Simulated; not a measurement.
# KHgS: a trial structure relaxed, part 3 of 3

Where does KHgS go from the start given, LaSF type (P4/nmm, No. 129)?

DFT PBE, scalar-relativistic, plane waves, PAW. The steps go on from the part before.

## 4. Rough relaxation on the coarse mesh

The input, input.yaml:

```yaml
crystal:
  lattice:
    - [5.1982118658, 0.0, 0.0]
    - [0.0, 5.1982118658, 0.0]
    - [0.0, 0.0, 6.9769879066]
  atoms:
    - { symbol: K, position: [0.5, 0.0, 0.7089351528] }
    - { symbol: K, position: [0.0, 0.5, 0.2910648472] }
    - { symbol: Hg, position: [0.5, 0.0, 0.1867544366] }
    - { symbol: Hg, position: [0.0, 0.5, 0.8132455634] }
    - { symbol: S, position: [0.0, 0.0, 0.0] }
    - { symbol: S, position: [0.5, 0.5, 0.0] }
basis:
  ecutwfc: 420
kpoints:
  mp_grid: { grid: [4, 4, 4] }
hamiltonian:
  xc: pbe
scf:
  occupations: { method: gaussian, width: 0.1 }
  lower_state_search: "off"
output:
  forces: true
  stress: true
  eigenvalues: true
relax:
  adjacent_minimum: "off"
  f_tol: 0.04
  max_steps: 70
  cell: { stress_tol: 0.4 }
```

On the command line:

```bash
dft run input.yaml --threads 1 --pin off --max-ram 2560MiB --backend cpu --events-out ev --progress --plain --runs-dir out
```

What it wrote, cut to the lines that bear on the results:

```text
Warning: RAYON_NUM_THREADS=1 ignored (pool sized by the plan → 1); use --threads N
[...]
Pseudopotentials: kind: paw
Pseudopotential: K, paw, valence charge 9, recommended cutoff 420 eV (normal), K.paw
Pseudopotential: Hg, paw, valence charge 20, recommended cutoff 420 eV (normal), Hg.paw
Pseudopotential: S, paw, valence charge 6, recommended cutoff 420 eV (normal), S.paw
Functional definition: PBE
[...]
Crystal: 6 atoms, lattice volume = 188.528 Å³
[...]
  cell:  # Å, volume = 188.5280 Å³
    - [5.1982118658, 0.0, 0.0]
    - [0.0, 5.1982118658, 0.0]
    - [0.0, 0.0, 6.9769879066]
  atoms:
    - { symbol: K, position: [0.5, 0.0, 0.7089351528] }
    - { symbol: K, position: [0.0, 0.5, 0.2910648471999999] }
    - { symbol: Hg, position: [0.5, 0.0, 0.18675443659999996] }
    - { symbol: Hg, position: [0.0, 0.5, 0.8132455633999999] }
    - { symbol: S, position: [0.0, 0.0, 0.0] }
    - { symbol: S, position: [0.5, 0.5, 0.0] }
```

It took 20 s on 1 thread of Arm Neoverse V1, shared host; peak memory 0.45 GiB.

Relaxation path:

```csv
step,energy from step 1 (eV/cell),largest force component (eV/Å),pressure (GPa),volume (Å³)
1,0.0000,0.0063,0.00,188.53
2,0.0000,0.0064,0.00,188.53
```

Step 1 is the start. Step 2 repeats the geometry before it on a plane-wave basis chosen anew for that cell, so its energy need not be comparable with the rows above.

|  | before | after | change |
| --- | --- | --- | --- |
| a (Å) | 5.198 | 5.198 | 0.0 % |
| b (Å) | 5.198 | 5.198 | 0.0 % |
| c (Å) | 6.977 | 6.977 | 0.0 % |
| volume (Å³/atom) | 31.42 | 31.42 | 0.0 % |
| shortest distance (Å) | 2.907 | 2.907 | 0.0 % |
| space group (0.01 Å) | P4/nmm | P4/nmm | same |

Forces and stress were held to the start's 16 operations: a distortion of lower symmetry was not tested.

## 5. Relaxing cell and atoms

input.yaml, as its differences from that of step 4:

```diff
@@ -15,3 +15,3 @@
 kpoints:
-  mp_grid: { grid: [4, 4, 4] }
+  mp_grid: { grid: [8, 8, 6] }
 hamiltonian:
@@ -20,3 +20,2 @@
   occupations: { method: gaussian, width: 0.1 }
-  lower_state_search: "off"
 output:
@@ -25,6 +24,10 @@
   eigenvalues: true
+  write_density: true
+  write_potential: true
+  elf: true
+  volumetric_format: npy
 relax:
   adjacent_minimum: "off"
-  f_tol: 0.04
-  max_steps: 70
-  cell: { stress_tol: 0.4 }
+  f_tol: 0.01
+  max_steps: 80
+  cell: { stress_tol: 0.05 }
```

On the command line:

```bash
dft run input.yaml --threads 1 --pin off --max-ram 2560MiB --backend cpu --events-out ev --progress --plain --runs-dir out
```

What it wrote, cut to the lines that bear on the results:

```text
Warning: RAYON_NUM_THREADS=1 ignored (pool sized by the plan → 1); use --threads N
[...]
[... 5 set-up lines as earlier in the session ...]
[...]
Crystal: 6 atoms, lattice volume = 188.528 Å³
[...]
    - [-2.1824576947247618e-35, 5.20134705853943, 0.0]
    - [0.0, 0.0, 6.977946285257685]
  atoms:
    - { symbol: K, position: [0.5, -3.3409558876152446e-52, 0.7092846554795624] }
    - { symbol: K, position: [-7.718719733616023e-37, 0.5, 0.2907153445204374] }
    - { symbol: Hg, position: [0.5, -3.3409558876152446e-52, 0.18490445007183434] }
    - { symbol: Hg, position: [3.85935986680801e-37, 0.5, 0.8150955499281655] }
    - { symbol: S, position: [3.85935986680801e-37, -5.026911708464872e-88, -8.281209471061442e-35] }
    - { symbol: S, position: [0.5, 0.5, -2.760403157020481e-35] }
```

Run time: 1.8 min. Hardware: 1 thread of Arm Neoverse V1, shared host; peak memory 0.63 GiB.

Relaxation path:

```csv
step,energy from step 1 (eV/cell),largest force component (eV/Å),pressure (GPa),volume (Å³)
1,0.0000,0.0478,-0.02,188.53
2,-0.0008,0.0096,0.02,188.78
3,-0.0008,0.0097,0.02,188.78
```

Step 1 is the start. Step 3 repeats the geometry before it on a plane-wave basis chosen anew for that cell, so its energy need not be comparable with the rows above.

|  | before | after | change |
| --- | --- | --- | --- |
| a (Å) | 5.198 | 5.201 | +0.1 % |
| b (Å) | 5.198 | 5.201 | +0.1 % |
| c (Å) | 6.977 | 6.978 | 0.0 % |
| volume (Å³/atom) | 31.42 | 31.46 | +0.1 % |
| shortest distance (Å) | 2.907 | 2.903 | -0.1 % |
| space group (0.01 Å) | P4/nmm | P4/nmm | same |

Forces and stress were held to the start's 16 operations: a distortion of lower symmetry was not tested.

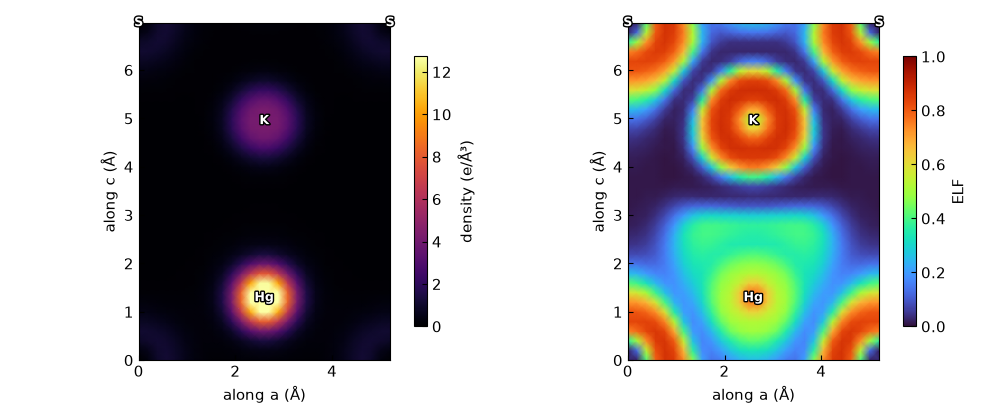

Density (left) and ELF (right) in a lattice plane of the grid's cell (edges 5.20 and 6.98 Å, at 0.000 of the third edge), which holds K and Hg and S. Only atoms in the plane are labelled; the density scale stops at 12.73 e/Å³. Both are smooth fields of the valence electrons: close to the nuclei they are not physical.

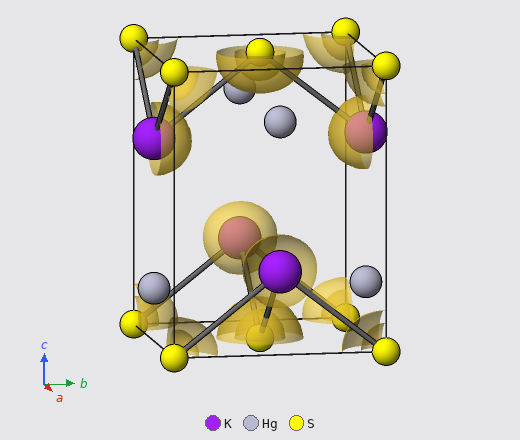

Surface of ELF = 0.81, drawn in one cell.

Outside the cores ELF peaks at 0.87 in the shell around S, 0.9 Å from S.

## 6. Results

What follows sums up all 3 parts. Changes of volume or cell count from the first structure of part 1.

Formation energies count from the elements, computed with the same settings in runs not shown here.

| quantity | value |
| --- | --- |
| cell | a = 5.201 Å, b = 5.201 Å, c = 6.978 Å, α = 90.00°, β = 90.00°, γ = 90.00° |
| space group | P4/nmm (No. 129) |
| volume | 31.46 Å³/atom |
| gap on the mesh | none (metal) |
| formation energy from the elements | -0.310 eV/atom |

What this shows: The space group stayed P4/nmm, and from the first guess the volume went from 24.94 to 31.46 Å³/atom. With -0.31 eV/atom it lies under the elements, which doesn't yet make it stable against other compounds of them. The runs treat Hg without spin-orbit coupling.
